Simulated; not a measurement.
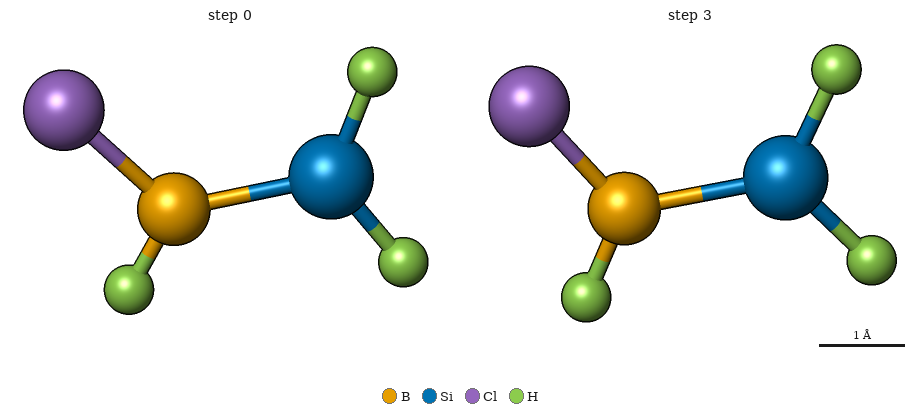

The structure of BSiH$_{3}$Cl (multiplicity 2) before (left) and after (right) a relaxation, at one scale.

A ball-and-stick model, seen at a tilt.

Level of theory: UKS PBE-D4/def2-SVP.

Input
```yaml
crystal:
  periodic: [false, false, false]
  atoms:
    - {symbol: B, position_ang: [-0.152686, 0.077475, 0.785472]}
    - {symbol: Si, position_ang: [0.238274, -0.291415, -1.042042]}
    - {symbol: Cl, position_ang: [-0.586693, 1.763817, 1.439298]}
    - {symbol: H, position_ang: [0.214334, 0.741887, -2.015754]}
    - {symbol: H, position_ang: [0.549652, -1.638273, -1.366722]}
    - {symbol: H, position_ang: [-0.170530, -0.652904, 1.673576]}
basis:
  gaussian: {orbitals: def2-SVP}
magnetization: {spin_polarized: true, initial_magnetization: 1}
hamiltonian: {xc: pbe, dispersion: d4}
relax: {f_tol: 0.03, max_steps: 250}
```

Launched with:
```bash
dft run in.yaml --threads 2 --pin off --events-out ev --progress --plain --max-ram 4352MiB
```

Summarise the run.

B1 moves most after the best rigid fit: 0.12 Å. Largest moves by element: B 0.12 Å, H 0.10 Å, Cl 0.08 Å, Si 0.07 Å. Some distances before and after: B1–Cl3 1.860 → 1.765 Å, Si2–H4 1.420 → 1.502 Å, B1–H6 1.150 → 1.214 Å, B1–Si2 1.905 → 1.950 Å. Bond angles that change, for instance: Cl3–B1–H6 107.5° → 118.2°, H4–Si2–H5 122.5° → 113.2°, Si2–B1–H6 128.4° → 121.7°. After 3 geometry steps the energy has fallen by 0.356 eV. The largest force component goes from 2.6 to 0.028 eV/Å. The run took 4.3 s on 2 threads of Intel Xeon Platinum 8488C, on a shared host.
